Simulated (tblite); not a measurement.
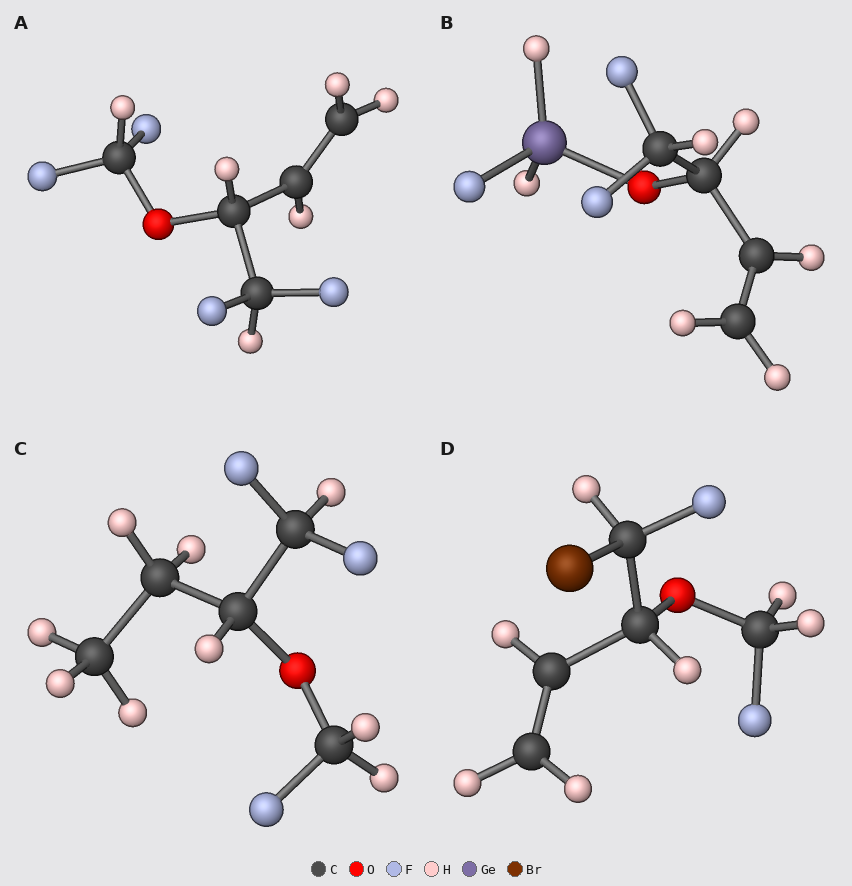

The picture comes from a calculation with tblite.

```xyz
16
charge 0, multiplicity 1
C    -1.9728   -0.4007    0.9150
C    -1.1464   -0.2894   -0.1066
C     0.1574    0.4547   -0.0394
O     1.2462   -0.3170   -0.5490
C     1.6300   -1.3563    0.2209
F     0.8388   -2.4460    0.0312
F     2.8592   -1.7250   -0.1507
C     0.1134    1.7051   -0.9317
F     1.1419    2.5279   -0.6438
F    -1.0150    2.4094   -0.6963
H    -1.7620    0.0472    1.8722
H    -2.9012   -0.9362    0.8293
H    -1.3589   -0.7417   -1.0639
H     0.3738    0.7722    0.9919
H     1.6293   -1.1459    1.3089
H     0.1589    1.4503   -1.9996
```

**Which picture belongs to the input above?**

A. The file holds C5H6F4O, `C=C[C@@H](OC(F)F)C(F)F`.

Time and hardware: 4 timed runs behind this (inputs of 16 to 18 atoms) needed 0.41 to 0.64 s of wall time each, on one thread of Intel Xeon 6975P-C. The hosts were shared with other jobs, which can slow a run.
